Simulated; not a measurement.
**Run report: PaGeRu, geometry relaxation (part 1 of 2)**

PaGeRu (P-6m2, 3 atoms in the cell), computed with DFT PBEsol, scalar-relativistic, plane waves, PAW, spin-polarised.

The structure was built on a prototype by a generator; it need not be a known phase. It belongs to a series of runs on one base structure; here: volume 18.902 Å³/atom. Figures and captions count atoms from 1; the log counts them from 0 in places.

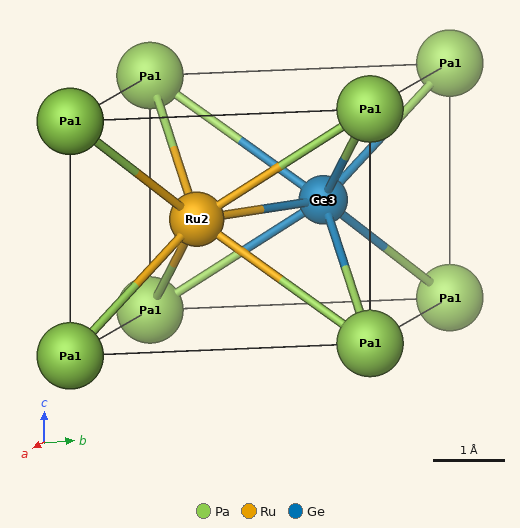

**Figure 1.** The input geometry (ball-and-stick view of the cell of the calculation, seen slightly off an axis; atoms are numbered from 1 in the order of the input).

The input:
```yaml
crystal:
  lattice:
    - [4.4088903023, 0.0, 0.0]
    - [-2.2044451512, 3.8182110043, 0.0]
    - [0.0, 0.0, 3.3684820031]
  atoms:
    - { symbol: Pa, position: [0.0, 0.0, 0.0], spin: 0.05 }
    - { symbol: Ru, position: [0.6666666667, 0.3333333333, 0.5] }
    - { symbol: Ge, position: [0.3333333333, 0.6666666667, 0.5] }
basis:
  ecutwfc: 420
  ecutrho_ratio: 4
kpoints:
  mp_grid: { grid: [6, 6, 4] }
hamiltonian:
  xc: pbesol
scf:
  occupations: { method: gaussian, width: 0.05 }
output:
  forces: true
  stress: true
  eigenvalues: true
  populations: true
magnetization:
  spin_polarized: true
relax:
  f_tol: 0.04
  max_steps: 40
  cell: { stress_tol: 0.4, fix: [volume] }
```

Command:
```bash
dft run input.yaml --threads 4 --pin off --max-ram 4096MiB --backend cpu --events-out ev --progress --plain --runs-dir out
```

Output:
```
Warning: where an SCF of this run starts from atoms to list the orders of its open shells, Pa (site 0, from 0) starts with 1.24 μB on its 5f shell, in the place of the 0.05 μB that the deck gives it: an open f shell starts with all that it can hold by Hund's first rule. To start from spheres of the given moment, type scf.initial_density.shell_occupations: []
Pa: projections on atomic orbitals take those of the free atom [Xe 4f14 5d10] 5f2 6s2 6p6 6d1 7s2, of charge +0.00 (hamiltonian.pseudopotentials.projection_atoms); the dataset's partial waves leave at most 6.5e-5 of an orbital's norm unspanned inside its sphere
band count auto-derived: 31 (N_el = 43.0; filled up to band 22; 26 by the electrons, moments and atoms)
Engine: dft, aarch64-unknown-linux-gnu
Pseudopotentials: kind: paw
Pseudopotential: Pa, paw, valence charge 13, recommended cutoff 420 eV (normal), Pa.paw
Pseudopotential: Ru, paw, valence charge 16, recommended cutoff 420 eV (normal), Ru.paw
Pseudopotential: Ge, paw, valence charge 14, recommended cutoff 420 eV (normal), Ge.paw
Functional definition: PBEsol
  exchange = pbesol_x
  correlation = pbesol_c
Crystal: 3 atoms, lattice volume = 56.705 Å³
Basis set: ecut = 420 eV, 1121 PW (Γ), exchange–correlation on 60×60×48 points (8 copies of the dense FFT grid, shifted against one another)
Bands: 31, of which v1, the nominal top of the filled ones, is band 22 counted from 1 (21 counted from 0)
Symmetry: 12 space group operations
Space group: P-6m2 (ITA 187), of the structure as read, at distance tolerance 3.8e-5 Å
Magnetic group: BNS 187.209 (UNI 1439), of the structure as read, at distance tolerance 3.8e-5 Å
k-points: 21 of 144 (time reversal used)
Non-local potential: Pa, projectors of the file, l = 0: 3, l = 1: 2, l = 2: 2, l = 3: 3
Non-local potential: Ru, projectors of the file, l = 0: 3, l = 1: 2, l = 2: 2, l = 3: 1
Non-local potential: Ge, projectors of the file, l = 0: 2, l = 1: 2, l = 2: 3, l = 3: 1
PAW form: soft (Blöchl's): semilocal exchange-correlation on the pseudo side does not see the compensation charge
PAW frozen core: Pa, regenerated for the run's functional, and the local potential with it (the file was generated under x = pbe(κ = 0.804, μ = 0.2195149727645171), c = pbe(β = 0.06672455060314922))
PAW frozen core: Ru, regenerated for the run's functional, and the local potential with it (the file was generated under x = pbe(κ = 0.804, μ = 0.2195149727645171), c = pbe(β = 0.06672455060314922))
PAW frozen core: Ge, regenerated for the run's functional, and the local potential with it (the file was generated under x = pbe(κ = 0.804, μ = 0.2195149727645171), c = pbe(β = 0.06672455060314922))
PAW one-centre angular grid: Pa, 590 points (default); XC on 64 Gauss nodes
PAW one-centre angular grid: Ru, 590 points (default); XC on 64 Gauss nodes
PAW one-centre angular grid: Ge, 590 points (default); XC on 64 Gauss nodes
Initial density: superposition of atomic densities (chi_scale 0.1, normalization cell, long waves kept (reshape's long-wave potential 0.00 eV rms))
Starting moments: Σ|m| = 0.05 μB on 1 of 3 sites
Initial wavefunctions: pseudopotential atomic-orbital guess
Functional: x = pbesol(κ = 0.804, μ = 0.12345679012345678), c = pbesol(β = 0.046)
SCF iter   1: F=—  HF=-23541.031167 eV  |F-HF|=—  |Δ(HF+E_count)|=         —  Δρ=7.69e-2 (↑7.69e-2 ↓7.45e-2)  dr2=1.52e1  dr2_m=6.73e-1  M=0.243 μB ∫|m|=0.268 μB  β_m=0.30  ethr=3.10e-3  ⟨swp⟩=4.9  Hψ=4569  notcnv=0
Mixer restart at iter 1: flushing history
preconditioner: auto → Kerker (q_TF=auto, 2.605 Å⁻¹)  [metal: Δε(μ)=0.032 eV  Ē_g=13.732 eV  σ=0.050 eV  W_gap=0.33  n_scr=20 (ndim 8)  ℏωp=28.3 eV  f_vac=0.000  D(μ)=4.55/eV (n_scr^D=58)]
spin=Collinear: Kerker preconditioning applied to the charge; magnetization (m = ρ↑ − ρ↓) channel mixes plain (no charge-response kernel on spin).
SCF iter   2: F=—  HF=-23538.910316 eV  |F-HF|=—  |Δ(HF+E_count)|=    2.12e0  Δρ=3.86e-2 (↑3.86e-2 ↓2.97e-2)  dr2=1.33e0  dr2_m=3.21e-1  M=0.291 μB ∫|m|=0.297 μB  β_m=0.37  ethr=3.10e-3  ⟨swp⟩=2.0  Hψ=2828  notcnv=0  defer=63
SCF iter   3: F=—  HF=-23538.622301 eV  |F-HF|=—  |Δ(HF+E_count)|=   2.88e-1  Δρ=2.23e-2 (↑2.23e-2 ↓1.46e-2)  dr2=2.98e-1  dr2_m=1.18e-1  M=0.145 μB ∫|m|=0.171 μB  β_m=0.69  ethr=3.10e-3  ⟨swp⟩=2.1  Hψ=1859  notcnv=0  defer=63
SCF iter   4: F=—  HF=-23538.525388 eV  |F-HF|=—  |Δ(HF+E_count)|=   9.69e-2  Δρ=2.25e-3 (↑2.25e-3 ↓2.14e-3)  dr2=7.20e-3  dr2_m=8.01e-4  M=-0.003 μB ∫|m|=0.026 μB  β_m=0.65  ethr=6.93e-4  ⟨swp⟩=2.5  Hψ=2480  notcnv=0  defer=62
SCF iter   5: F=—  HF=-23538.526840 eV  |F-HF|=—  |Δ(HF+E_count)|=   1.45e-3  Δρ=1.45e-3 (↑1.45e-3 ↓1.27e-3)  dr2=3.40e-3  dr2_m=2.26e-4  M=-0.000 μB ∫|m|=0.017 μB  β_m=0.83  ethr=1.68e-5  ⟨swp⟩=2.0  Hψ=2380  notcnv=0  defer=62
SCF iter   6: F=—  HF=-23538.531609 eV  |F-HF|=—  |Δ(HF+E_count)|=   4.77e-3  Δρ=9.29e-4 (↑5.35e-4 ↓9.29e-4)  dr2=1.73e-3  dr2_m=4.01e-5  M=0.006 μB ∫|m|=0.010 μB  β_m=0.83  ethr=7.91e-6  ⟨swp⟩=2.0  Hψ=2349  notcnv=0  defer=62
SCF iter   7: F=—  HF=-23538.532585 eV  |F-HF|=—  |Δ(HF+E_count)|=   9.76e-4  Δρ=5.45e-4 (↑3.30e-4 ↓5.45e-4)  dr2=8.06e-4  dr2_m=1.30e-5  M=0.004 μB ∫|m|=0.005 μB  β_m=0.91  ethr=4.01e-6  ⟨swp⟩=2.0  Hψ=2325  notcnv=0  defer=62
SCF iter   8: F=—  HF=-23538.532586 eV  |F-HF|=—  |Δ(HF+E_count)|=   1.17e-6  Δρ=9.22e-5 (↑9.22e-5 ↓6.79e-5)  dr2=1.11e-5  dr2_m=3.62e-7  M=0.001 μB ∫|m|=0.001 μB  β_m=0.96  ethr=1.87e-6  ⟨swp⟩=2.0  Hψ=2368  notcnv=0  defer=62
SCF iter   9: F=—  HF=-23538.532632 eV  |F-HF|=—  |Δ(HF+E_count)|=   4.64e-5  Δρ=3.18e-5 (↑3.18e-5 ↓2.96e-5)  dr2=2.38e-6  dr2_m=3.50e-8  M=0.000 μB ∫|m|=0.001 μB  β_m=0.98  ethr=2.58e-8  ⟨swp⟩=2.0  Hψ=2072  notcnv=0  defer=62
SCF iter  10: F=—  HF=-23538.532638 eV  |F-HF|=—  |Δ(HF+E_count)|=   6.02e-6  Δρ=1.08e-5 (↑1.08e-5 ↓5.09e-6)  dr2=1.77e-7  dr2_m=1.12e-8  M=0.000 μB ∫|m|=0.000 μB  β_m=0.99  ethr=5.54e-9  ⟨swp⟩=2.0  Hψ=2048  notcnv=0  defer=62
SCF iter  11: F=—  HF=-23538.532638 eV  |F-HF|=—  |Δ(HF+E_count)|=   1.94e-8  Δρ=2.49e-6 (↑1.46e-6 ↓2.49e-6)  dr2=3.81e-9  dr2_m=1.46e-9  M=0.000 μB ∫|m|=0.000 μB  β_m=0.99  ethr=4.12e-10  ⟨swp⟩=2.0  Hψ=2054  notcnv=0  defer=62
iter 12 did not close the SCF: its close was put off for a magnetic moment that had not settled (scf_convergence_deferred on its scf_iter line)
SCF iter  12: F=-23538.532638 eV  HF=-23538.532638 eV  |F-HF|=2.77e-8  |Δ(HF+E_count)|=   4.42e-9  Δρ=3.02e-6 (↑2.43e-6 ↓3.02e-6)  dr2=3.13e-8  dr2_m=8.14e-11  M=0.000 μB ∫|m|=0.000 μB  β_m=1.00  ethr=8.87e-12  ⟨swp⟩=6.7  Hψ=4539  notcnv=0
SCF iter  13: F=-23538.532638 eV  HF=-23538.532638 eV  |F-HF|=1.82e-11  |Δ(HF+E_count)|=   2.62e-9  Δρ=2.18e-7 (↑2.18e-7 ↓1.03e-7)  dr2=4.04e-11  dr2_m=9.83e-12  M=0.000 μB ∫|m|=0.000 μB  ethr=8.87e-12  ⟨swp⟩=1.0  Hψ=3419  notcnv=0
WARN: the starting moments were not kept: the SCF closed with an absolute magnetisation of 1.1e-5 μB, where they sum to 0.05 μB in size (1 site). That is at most 0.1 of that sum. Measured as dr2_m measures the in/out step, that magnetisation stands 1.5e-11 eV from none, at or under the dr2_threshold of 1.0e-7 eV: it is no larger than a step whose dr2_m would equal this threshold. The system may hold no moment; this SCF shows only that its start led to no more than that. To try another start: raise the starting moments (crystal.atoms[].spin, magnetization.per_species, magnetization.initial_magnetization, or on a non-collinear deck that types none of these the spinor_matrix: blocks that start its atoms; where the total moment is fixed, keep their sum and leave initial_magnetization as it is; typed ones take the place of any that the run laid by itself, positive ones on a crystal's lanthanoids without a Hubbard term where scf.initial_density.shell_occupations: [] is typed) or, if the notice of its spin-set hold's release reads "site moments contracting" or "site moments show no strong build", lengthen the hold (scf.mixing.spin_hold: { on: { confirm: 4 } }). Each may lead to a state that holds a moment. A second SCF, from the converged charge density, with the starting moments and any scf.initial_density.shell_occupations laid on it anew, would have followed, and was not run: the deck does not ask for one (magnetization.retry_lost_moments is false, the default). To let it run, set magnetization.retry_lost_moments: true and run the deck again, where that key's refused combinations let it; where memory then withholds it, that run's warning says so.
SCF 1 converged in 13 iterations: F = -23538.532638 eV  dr2 = 4.04e-11
  greatest PAW one-centre occupation: 0.999 electrons in one spin orbital (limit 2), on the Ru atom at site 1 (counted from 0), in its partial waves of l = 0
relax step   1: F+E_penalty+E_count = -23538.53263849 eV  Δ(F+E_penalty+E_count) = +0.000e0 eV  max|allowed force component| = 6.168e-17 eV/Å  Δτ_max = 0.0000 Å  P = -4.700 GPa  Ω = 56.705 Å³  fix = [volume]  reactions: volume -4.700 GPa  (13 SCF iters, dr2 threshold 1.00e-7 eV, accepted)
Basis set: ecut = 420 eV, 1133 PW (Γ), exchange–correlation on 60×60×48 points (8 copies of the dense FFT grid, shifted against one another)
Initial density: handed on by an earlier stage of this run
Starting moments: Σ|m| = 0.05 μB on 1 of 3 sites; this step starts from the density that it was given
Initial wavefunctions: those handed on with the density
iter 1 solved again at ethr=1.31e-5 eV; its pass at ethr=3.10e-3 eV (dr2=5.63e-3 eV) is discarded
SCF iter   1: F=—  HF=-23538.538740 eV  |F-HF|=—  |Δ(HF+E_count)|=         —  Δρ=1.61e-3 (↑1.59e-3 ↓1.61e-3)  dr2=5.89e-3  dr2_m=1.01e-7  M=0.000 μB ∫|m|=0.000 μB  β_m=0.65  ethr=1.31e-5  ⟨swp⟩=2.0  Hψ=6686  notcnv=0
preconditioner: auto → Resta (q_TF=auto, 2.605 Å⁻¹)  ε∞=5.2  [insulator: Δε(μ)=0.050 eV  Ē_g=13.814 eV  σ=0.050 eV  W_gap=0.52  n_scr=20 (ndim 8)  ℏωp=28.3 eV  f_vac=0.000  D(μ)=4.32/eV (n_scr^D=44)  ε∞_Penn≈5.2]
spin=Collinear: Resta preconditioning applied to the charge; magnetization (m = ρ↑ − ρ↓) channel mixes plain (no charge-response kernel on spin).
SCF iter   2: F=—  HF=-23538.537734 eV  |F-HF|=—  |Δ(HF+E_count)|=   1.01e-3  Δρ=5.34e-4 (↑5.29e-4 ↓5.34e-4)  dr2=5.25e-4  dr2_m=2.71e-8  M=-0.000 μB ∫|m|=0.000 μB  β_m=0.59  ethr=1.31e-5  ⟨swp⟩=2.1  Hψ=1621  notcnv=0
SCF iter   3: F=—  HF=-23538.537737 eV  |F-HF|=—  |Δ(HF+E_count)|=   3.34e-6  Δρ=1.93e-4 (↑1.93e-4 ↓1.93e-4)  dr2=7.63e-5  dr2_m=4.92e-9  M=-0.000 μB ∫|m|=0.000 μB  β_m=0.59  ethr=1.22e-6  ⟨swp⟩=2.5  Hψ=1923  notcnv=0
SCF iter   4: F=—  HF=-23538.537746 eV  |F-HF|=—  |Δ(HF+E_count)|=   9.17e-6  Δρ=1.24e-4 (↑1.24e-4 ↓1.24e-4)  dr2=4.24e-5  dr2_m=2.07e-9  M=-0.000 μB ∫|m|=0.000 μB  β_m=0.64  ethr=1.78e-7  ⟨swp⟩=2.1  Hψ=1718  notcnv=0
SCF iter   5: F=—  HF=-23538.537767 eV  |F-HF|=—  |Δ(HF+E_count)|=   2.10e-5  Δρ=5.38e-5 (↑5.36e-5 ↓5.38e-5)  dr2=5.97e-6  dr2_m=6.38e-10  M=-0.000 μB ∫|m|=0.000 μB  β_m=0.66  ethr=9.85e-8  ⟨swp⟩=2.9  Hψ=2025  notcnv=0
SCF iter   6: F=—  HF=-23538.537775 eV  |F-HF|=—  |Δ(HF+E_count)|=   7.54e-6  Δρ=2.90e-5 (↑2.87e-5 ↓2.90e-5)  dr2=2.98e-6  dr2_m=1.04e-10  M=-0.000 μB ∫|m|=0.000 μB  β_m=0.78  ethr=1.39e-8  ⟨swp⟩=2.0  Hψ=2016  notcnv=0
SCF iter   7: F=—  HF=-23538.537778 eV  |F-HF|=—  |Δ(HF+E_count)|=   3.44e-6  Δρ=6.16e-6 (↑6.12e-6 ↓6.16e-6)  dr2=1.32e-7  dr2_m=3.04e-12  M=-0.000 μB ∫|m|=0.000 μB  β_m=0.86  ethr=6.93e-9  ⟨swp⟩=2.0  Hψ=2040  notcnv=0
SCF iter   8: F=-23538.537778 eV  HF=-23538.537778 eV  |F-HF|=5.88e-9  |Δ(HF+E_count)|=   1.32e-7  Δρ=1.45e-6 (↑1.45e-6 ↓1.44e-6)  dr2=7.23e-9  dr2_m=4.37e-14  M=-0.000 μB ∫|m|=0.000 μB  ethr=3.07e-10  ⟨swp⟩=2.0  Hψ=4304  notcnv=0
the starting moments were not kept: the SCF closed with an absolute magnetisation of 1.1e-6 μB, where they sum to 0.05 μB in size (1 site). That is at most 0.1 of that sum. Measured as dr2_m measures the in/out step, that magnetisation stands 1.5e-13 eV from none, at or under the dr2_threshold of 3.0e-7 eV: it is no larger than a step whose dr2_m would equal this threshold.
SCF 2 converged in 8 iterations: F = -23538.537778 eV  dr2 = 7.23e-9
relax step   2: F+E_penalty+E_count = -23538.53777821 eV  Δ(F+E_penalty+E_count) = -5.140e-3 eV  max|allowed force component| = 1.357e-16 eV/Å  Δτ_max = 0.0000 Å  P = -6.060 GPa  Ω = 56.705 Å³  energy of the carried Pulay correction = +1.478e-5 eV  fix = [volume]  reactions: volume -6.060 GPa  (8 SCF iters, dr2 threshold 3.00e-7 eV, accepted)
iter 1 solved again at ethr=2.41e-6 eV; its pass at ethr=3.10e-3 eV (dr2=1.04e-3 eV) is discarded
```

The PBEsol fixed-volume relaxation behind this (3 atoms in its input) took 19 s of wall time on 4 threads of Arm Neoverse N1. The host was shared, and the program was a development build.
